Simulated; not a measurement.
## Run report: AlNH₃O (charge −1), geometry relaxation

AlNH₃O, charge −1, computed with r2SCAN/def2-SVP, RKS.

The geometry comes from this level: PBE0-D4/def2-TZVP. Figures and captions count atoms from 1; the log counts them from 0 in places.

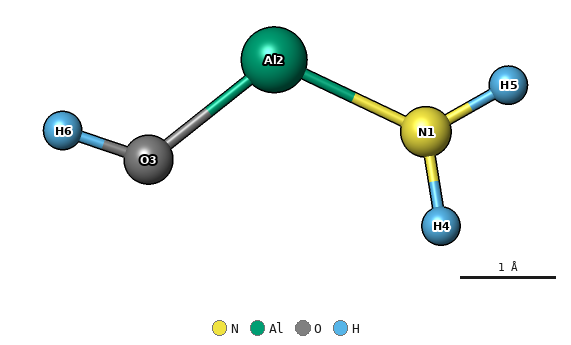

Figure 1. The input geometry (ball-and-stick view, seen on its broad side; atoms are numbered from 1 in the order of the input). Sticks mark near contacts. Bond lengths as drawn: Al–N 1.77 Å, Al–O 1.71 Å, H–N 1.01 Å and H–O 0.96 Å.

### Results in brief

| quantity | value |
| --- | --- |
| outcome | converged |
| total energy | −374.003691 hartree |
| basis functions | 61 |
| largest force | 0.004 eV/Å |
| SCF solution under orbital rotations | stable |
| hardware | 1 thread of Arm Neoverse V1, 24 GiB of memory available, shared host |
| wall time | 28 s |
| peak memory | 0.13 GiB |

### Input
```yaml
crystal:
  periodic: [false, false, false]
  atoms:
    - {symbol: N, position_ang: [-0.923900, 0.240200, -0.760800]}
    - {symbol: Al, position_ang: [0.595200, 0.601300, 0.070700]}
    - {symbol: O, position_ang: [1.194100, -0.618500, 1.101200]}
    - {symbol: H, position_ang: [-1.434300, -0.623600, -0.657200]}
    - {symbol: H, position_ang: [-1.394700, 0.861600, -1.396800]}
    - {symbol: H, position_ang: [2.005700, -0.525100, 1.596800]}
basis:
  gaussian: {orbitals: def2-SVP}
total_charge: -1
hamiltonian: {xc: {name: r2SCAN}}
relax: {}
```

Launched with:
```bash
dft run run.yaml --threads 1 --pin off --max-ram 3480MiB --events-out events.jsonl --progress --plain --runs-dir runs
```

### Output
```
The last accepted step is kept in runs//last_step.txt (removed where the run ends without a failure and the disk answers)
Functional definition: r2SCAN
  name "r2SCAN"
  parameter k0 = 0.174
  parameter k1 = 0.065
  parameter a1 = 4.9479
  exchange = r2scan_x(k0 = k0, k1 = k1, a1 = a1)
  correlation = r2scan_c
682 factors; their error is unknown
mean field evaluation 1: about -10173.9292 eV, gradient 3.8e1 eV
mean field evaluation 2: about -10165.1695 eV, gradient 7.0e1 eV
mean field evaluation 4: about -10176.7406 eV, gradient 4.9e0 eV
mean field evaluation 8: about -10176.7839 eV, gradient 2.9e-2 eV
mean field evaluation 16: about -10176.7501 eV, gradient 3.3e-5 eV
mean field -10176.75007690 eV, -373.9886672772 hartree, gradient 3.3e-5 eV, S^2 0.000000; 0 other end points of the search recorded, 0 dependent functions left out
the calculation of the forces begins
reference -10176.75008810 eV, -373.9886676885 hartree; 16, 16 occupied and 45, 45 virtual orbitals, 682 factors
relax step   1: F+E_penalty+E_count = -10176.75007690 eV  Δ(F+E_penalty+E_count) = +0.000e0 eV  max|allowed force component| = 2.783e0 eV/Å  Δτ_max = 0.0000 Å  (26 SCF iters, accepted)
these checks for a lower state are left out or cut short: starts, cluster_reference, orbital_swaps, neighbouring_geometries, increment
682 factors; their error is unknown
mean field -10177.04224360 eV, -373.9994042053 hartree, gradient 1.5e-5 eV, S^2 0.000000; 0 other end points of the search recorded, 0 dependent functions left out
the calculation of the forces begins
reference -10177.04225442 eV, -373.9994046029 hartree; 16, 16 occupied and 45, 45 virtual orbitals, 682 factors
relax step   2: F+E_penalty+E_count = -10177.04224360 eV  Δ(F+E_penalty+E_count) = -2.922e-1 eV  max|allowed force component| = 1.459e0 eV/Å  Δτ_max = 0.1504 Å  (28 SCF iters, accepted)
these checks for a lower state are left out or cut short: starts, cluster_reference, orbital_swaps, neighbouring_geometries, increment
682 factors; their error is unknown
mean field -10177.10903774 eV, -374.0018588446 hartree, gradient 1.8e-5 eV, S^2 0.000000; 0 other end points of the search recorded, 0 dependent functions left out
the calculation of the forces begins
reference -10177.10904802 eV, -374.0018592226 hartree; 16, 16 occupied and 45, 45 virtual orbitals, 682 factors
relax step   3: F+E_penalty+E_count = -10177.10903774 eV  Δ(F+E_penalty+E_count) = -6.679e-2 eV  max|allowed force component| = 4.606e-1 eV/Å  Δτ_max = 0.1800 Å  (28 SCF iters, accepted)
these checks for a lower state are left out or cut short: starts, cluster_reference, orbital_swaps, neighbouring_geometries, increment
682 factors; their error is unknown
mean field evaluation 32: about -10177.1613 eV, gradient 9.3e-2 eV
mean field -10177.13042753 eV, -374.0026449048 hartree, gradient 8.2e-6 eV, S^2 0.000000; 0 other end points of the search recorded, 0 dependent functions left out
the calculation of the forces begins
reference -10177.13043789 eV, -374.0026452857 hartree; 16, 16 occupied and 45, 45 virtual orbitals, 682 factors
relax step   4: F+E_penalty+E_count = -10177.13042753 eV  Δ(F+E_penalty+E_count) = -2.139e-2 eV  max|allowed force component| = 5.927e-1 eV/Å  Δτ_max = 0.0857 Å  (30 SCF iters, accepted)
these checks for a lower state are left out or cut short: starts, cluster_reference, orbital_swaps, neighbouring_geometries, increment
682 factors; their error is unknown
mean field -10177.14490654 eV, -374.0031769987 hartree, gradient 7.7e-6 eV, S^2 0.000000; 0 other end points of the search recorded, 0 dependent functions left out
the calculation of the forces begins
reference -10177.14491702 eV, -374.0031773838 hartree; 16, 16 occupied and 45, 45 virtual orbitals, 682 factors
relax step   5: F+E_penalty+E_count = -10177.14490654 eV  Δ(F+E_penalty+E_count) = -1.448e-2 eV  max|allowed force component| = 3.509e-1 eV/Å  Δτ_max = 0.0983 Å  (29 SCF iters, accepted)
these checks for a lower state are left out or cut short: starts, cluster_reference, orbital_swaps, neighbouring_geometries, increment
682 factors; their error is unknown
mean field -10177.15333356 eV, -374.0034866860 hartree, gradient 1.3e-5 eV, S^2 0.000000; 0 other end points of the search recorded, 0 dependent functions left out
the calculation of the forces begins
reference -10177.15334408 eV, -374.0034870726 hartree; 16, 16 occupied and 45, 45 virtual orbitals, 682 factors
relax step   6: F+E_penalty+E_count = -10177.15333356 eV  Δ(F+E_penalty+E_count) = -8.427e-3 eV  max|allowed force component| = 1.713e-1 eV/Å  Δτ_max = 0.0424 Å  (29 SCF iters, accepted)
these checks for a lower state are left out or cut short: starts, cluster_reference, orbital_swaps, neighbouring_geometries, increment
682 factors; their error is unknown
mean field -10177.15809874 eV, -374.0036618032 hartree, gradient 2.6e-5 eV, S^2 0.000000; 0 other end points of the search recorded, 0 dependent functions left out
the calculation of the forces begins
reference -10177.15810934 eV, -374.0036621927 hartree; 16, 16 occupied and 45, 45 virtual orbitals, 682 factors
relax step   7: F+E_penalty+E_count = -10177.15809874 eV  Δ(F+E_penalty+E_count) = -4.765e-3 eV  max|allowed force component| = 5.015e-2 eV/Å  Δτ_max = 0.0585 Å  (29 SCF iters, accepted)
these checks for a lower state are left out or cut short: starts, cluster_reference, orbital_swaps, neighbouring_geometries, increment
682 factors; their error is unknown
mean field evaluation 64: about -10177.1589 eV, gradient 8.8e-6 eV
mean field -10177.15888672 eV, -374.0036907608 hartree, gradient 8.9e-6 eV, S^2 0.000000; 0 other end points of the search recorded, 0 dependent functions left out
the calculation of the forces begins
reference -10177.15889734 eV, -374.0036911511 hartree; 16, 16 occupied and 45, 45 virtual orbitals, 682 factors
relax step   8: F+E_penalty+E_count = -10177.15888672 eV  Δ(F+E_penalty+E_count) = -7.880e-4 eV  max|allowed force component| = 4.074e-3 eV/Å  Δτ_max = 0.0192 Å  (29 SCF iters, accepted)
```

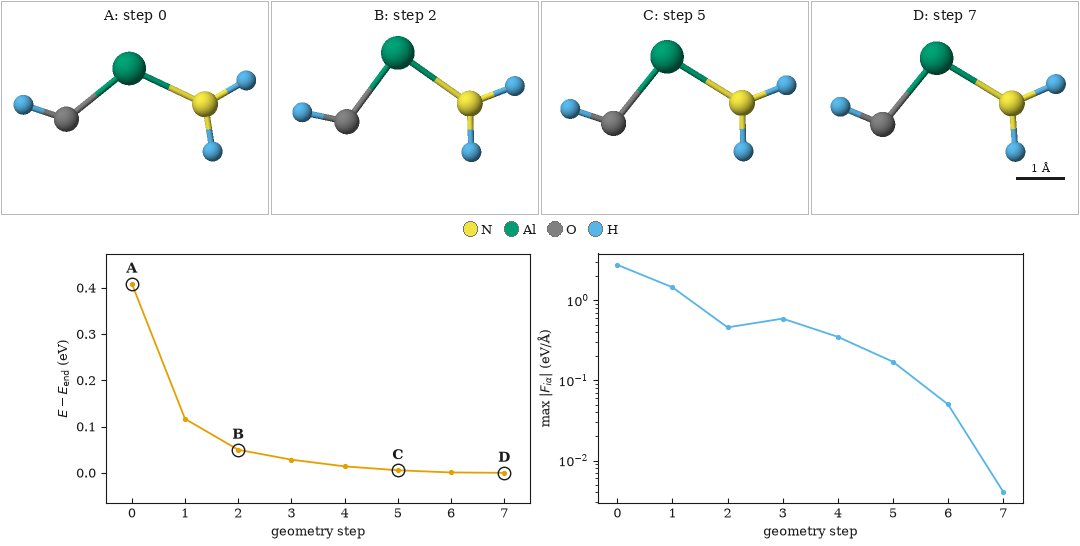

Figure 2. Frames of the relaxation (ball-and-stick view, seen on its broad side) above the curves, on which the letters mark them (the first geometry is step 0 here and step 1 in the log).

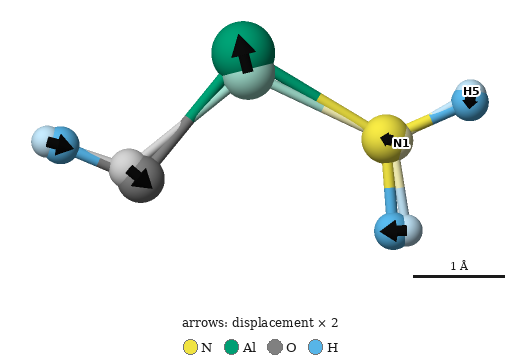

Figure 3. Start (faint) and end (solid) with the displacements as black arrows, magnified 2 times (ball-and-stick view, seen on its broad side). The two geometries are laid on each other by the best rigid fit. The largest move after the best rigid fit is that of Al2, 0.22 Å. Largest moves by element: Al 0.22 Å, O 0.17 Å, H 0.15 Å, N 0.07 Å. Distances before and after: Al2–O3 1.705 → 1.804 Å, N1–Al2 1.769 → 1.851 Å, N1–H4 1.009 → 1.022 Å, O3–H6 0.956 → 0.965 Å. Among the angles that change: N1–Al2–O3 116.1° → 98.4°, Al2–O3–H6 122.8° → 106.6°. After 7 geometry steps the energy has fallen by 0.409 eV. Largest force component: 2.8 eV/Å at the start, 0.0041 eV/Å at the end. (Atoms are counted from 1 in the order of the input.)

```
682 factors; their error is unknown
mean field -10177.15888672 eV, -374.0036907608 hartree, gradient 9.0e-6 eV, S^2 0.000000; 1 other end points of the search recorded, 0 dependent functions left out
the calculation of the forces begins
reference -10177.15889734 eV, -374.0036911511 hartree; 16, 16 occupied and 45, 45 virtual orbitals, 682 factors
Total energy: -10177.15889734 eV, -374.0036911511 hartree
Atom 0 at    -0.866600     0.242162    -0.720880 Å, force    -0.000471     0.000146    -0.001217 eV/Å
Atom 1 at     0.721542     0.785879     0.060139 Å, force     0.000471    -0.002814     0.001961 eV/Å
Atom 2 at     1.049785    -0.690925     1.042236 Å, force    -0.002604    -0.000164    -0.001815 eV/Å
Atom 3 at    -1.321006    -0.659720    -0.563537 Å, force    -0.000543    -0.003617     0.001868 eV/Å
Atom 4 at    -1.418228     0.789427    -1.377214 Å, force     0.000293     0.004074    -0.001601 eV/Å
Atom 5 at     1.876607    -0.530923     1.513156 Å, force     0.002855     0.002376     0.000805 eV/Å
Dipole moment:    -0.429040    -0.606873     0.023943 e Å
```

### Trajectory as extended XYZ (Å, eV, eV/Å), 8 frames, from step=1 to step=8
```
6
Properties=species:S:1:pos:R:3:forces:R:3 step=1 energy=-10176.75008
N    -0.9239    0.2402   -0.7608   -0.6493  -0.8663   0.0119
Al    0.5952    0.6013    0.0707    1.5954   2.7828  -0.3666
O     1.1941   -0.6185    1.1012   -0.3807  -1.9739   0.7632
H    -1.4343   -0.6236   -0.6572   -0.5951  -0.5896  -0.0946
H    -1.3947    0.8616   -1.3968   -0.1297   0.3025  -0.2430
H     2.0057   -0.5251    1.5968    0.1594   0.3446  -0.0710
6
Properties=species:S:1:pos:R:3:forces:R:3 step=2 energy=-10177.04224
N    -0.8894    0.2337   -0.7344   -0.4993  -0.5846  -0.0329
Al    0.6619    0.7340    0.0469    0.8104   1.4589  -0.2096
O     1.1215   -0.6127    1.0495   -0.1946  -1.2100   0.4938
H    -1.3725   -0.6578   -0.5982   -0.1002   0.0135  -0.0741
H    -1.4054    0.8196   -1.3823   -0.0450   0.0364  -0.0489
H     1.9261   -0.5810    1.5723    0.0287   0.2859  -0.1282
6
Properties=species:S:1:pos:R:3:forces:R:3 step=3 energy=-10177.10904
N    -0.8335    0.2302   -0.6951   -0.1894   0.4407  -0.3542
Al    0.7460    0.8912    0.0222   -0.1806  -0.4606   0.1166
O     1.0042   -0.6226    0.9761    0.1018  -0.0497   0.0939
H    -1.2580   -0.6813   -0.5093    0.1140   0.0432   0.0541
H    -1.4175    0.7485   -1.3537    0.0223  -0.1105   0.0720
H     1.8009   -0.6300    1.5137    0.1318   0.1370   0.0176
6
Properties=species:S:1:pos:R:3:forces:R:3 step=4 energy=-10177.13043
N    -0.8056    0.2386   -0.7756   -0.2738  -0.5927   0.1475
Al    0.7545    0.8489    0.0119    0.0083  -0.1205   0.1190
O     1.0044   -0.6316    1.0134    0.1674  -0.1085   0.1358
H    -1.2409   -0.6667   -0.5244    0.3099   0.4079  -0.0233
H    -1.4878    0.7624   -1.3079   -0.0849   0.2664  -0.2082
H     1.8174   -0.6158    1.5365   -0.1269   0.1473  -0.1708
6
Properties=species:S:1:pos:R:3:forces:R:3 step=5 energy=-10177.14491
N    -0.8434    0.2373   -0.7472   -0.2897   0.3032  -0.3115
Al    0.7108    0.8369    0.0669    0.0730  -0.1023   0.0461
O     1.0475   -0.6591    1.0232   -0.0799  -0.0556  -0.0154
H    -1.2992   -0.6470   -0.5162   -0.0062  -0.0673  -0.0088
H    -1.4432    0.7660   -1.3955    0.3201  -0.2262   0.3509
H     1.8696   -0.5981    1.5227   -0.0173   0.1483  -0.0613
6
Properties=species:S:1:pos:R:3:forces:R:3 step=6 energy=-10177.15333
N    -0.8366    0.2318   -0.7607   -0.1491   0.1229  -0.1212
Al    0.7260    0.8140    0.0488    0.0256  -0.0126   0.0214
O     1.0426   -0.6675    1.0260   -0.0442  -0.0844   0.0140
H    -1.2925   -0.6544   -0.5327   -0.0041  -0.0152  -0.0022
H    -1.4554    0.7840   -1.3591    0.1713  -0.1066   0.1384
H     1.8579   -0.5721    1.5316    0.0005   0.0957  -0.0504
6
Properties=species:S:1:pos:R:3:forces:R:3 step=7 energy=-10177.15810
N    -0.8692    0.2463   -0.7143    0.0109   0.0058  -0.0071
Al    0.7311    0.7859    0.0458   -0.0200  -0.0262   0.0277
O     1.0383   -0.6826    1.0491    0.0502   0.0087   0.0035
H    -1.3050   -0.6673   -0.5709   -0.0105   0.0205   0.0100
H    -1.4262    0.7911   -1.3684    0.0046  -0.0124  -0.0112
H     1.8730   -0.5376    1.5125   -0.0352   0.0035  -0.0228
6
Properties=species:S:1:pos:R:3:forces:R:3 step=8 energy=-10177.15889
N    -0.8666    0.2422   -0.7209   -0.0005   0.0001  -0.0012
Al    0.7215    0.7859    0.0601    0.0005  -0.0028   0.0020
O     1.0498   -0.6909    1.0422   -0.0026  -0.0002  -0.0018
H    -1.3210   -0.6597   -0.5635   -0.0005  -0.0036   0.0019
H    -1.4182    0.7894   -1.3772    0.0003   0.0041  -0.0016
H     1.8766   -0.5309    1.5132    0.0029   0.0024   0.0008
```
